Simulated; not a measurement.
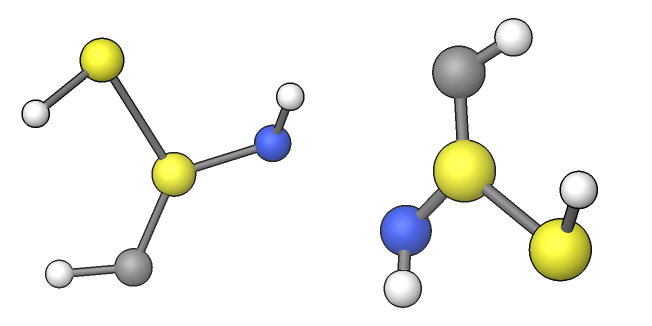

Two views of one molecule. Colours: nitrogen blue, carbon grey, sulfur yellow, hydrogen white.

Computed geometry: PBE0-D4/def2-TZVP optimisation. No frequency run is at hand to confirm it as a minimum.

**Which formula does it have?**

CH₃NS₂, 7 atoms: 1 carbon, 3 hydrogen, 1 nitrogen and 2 sulfur.

**Count the bonded pairs by element.**

1 C–S, 1 N–H, 1 C–H, 1 S–S, 1 N–S, 1 S–H. Sticks follow a distance rule.

More results for the same structure follow; atom numbers are the same in all pictures, views and colours differ.

### Electronic properties

No frequency run is at hand to confirm it as a minimum. Level of theory: RKS PBE0-D4/def2-TZVPP.

Predict the main results.

- HOMO energy (Kohn–Sham orbital): −7.30 eV
- LUMO energy (Kohn–Sham orbital): −2.36 eV
- HOMO–LUMO gap: 4.94 eV
- dispersion correction: −14.6 kJ/mol

### Dipole moment

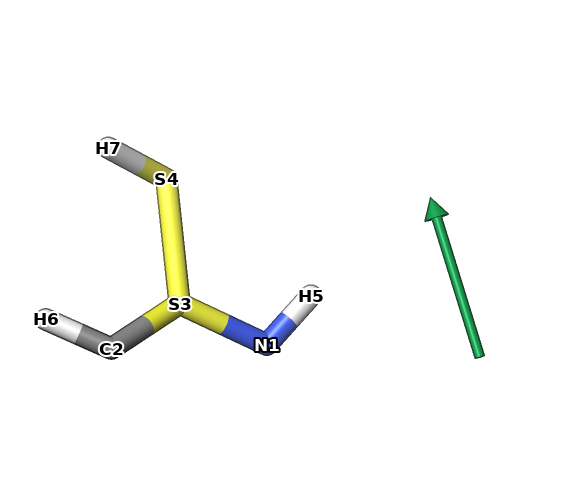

The arrow beside the molecule shows the direction of the dipole moment, from the negative to the positive end (its length means nothing). No frequency run is at hand to confirm it as a minimum. Properties computed with RKS PBE0-D4/def2-TZVP.

**How large is the dipole moment?**

3.57 D; it points from the side of N1 to the side of H7 (the outermost atoms at the two ends).

### Charges

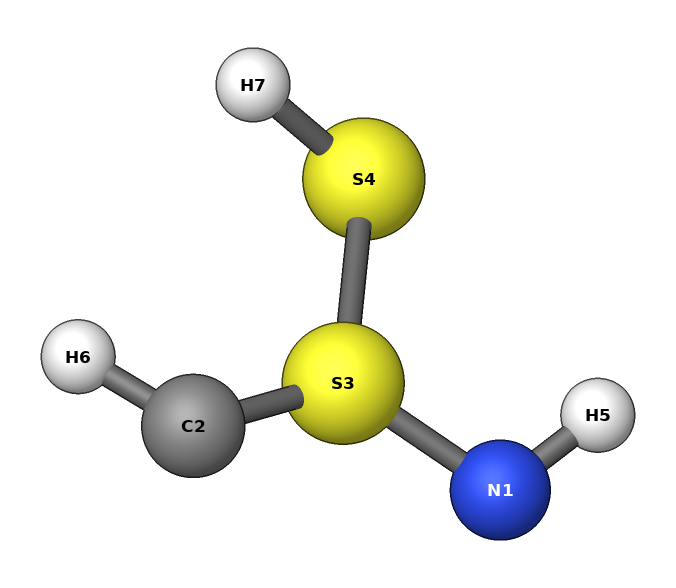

The questions are on Mulliken charges. No frequency run is at hand to confirm it as a minimum. Method: RKS PBE0-D4/def2-TZVP.

List the Mulliken charges.

| atom | value (e) |
| --- | --- |
| N1 | −0.47 |
| C2 | −0.27 |
| S3 | 0.39 |
| S4 | −0.23 |
| H5 | 0.24 |
| H6 | 0.16 |
| H7 | 0.18 |

Mulliken values depend strongly on the basis set and can even reverse the polarity of a bond.

Wall-clock times with 7 atoms in the input: PBE0-D4/def2-TZVPP, 2.2 s; PBE0-D4/def2-TZVP, 37 s. They ran on 2 threads of Intel Xeon Platinum 8488C. Launch command: `dft run in.yaml --threads 2 --pin off --events-out ev --progress --plain --max-ram 4352MiB`. The times give a sense of scale, and aren't a controlled comparison. The hosts were shared with other jobs. The program was a development build.
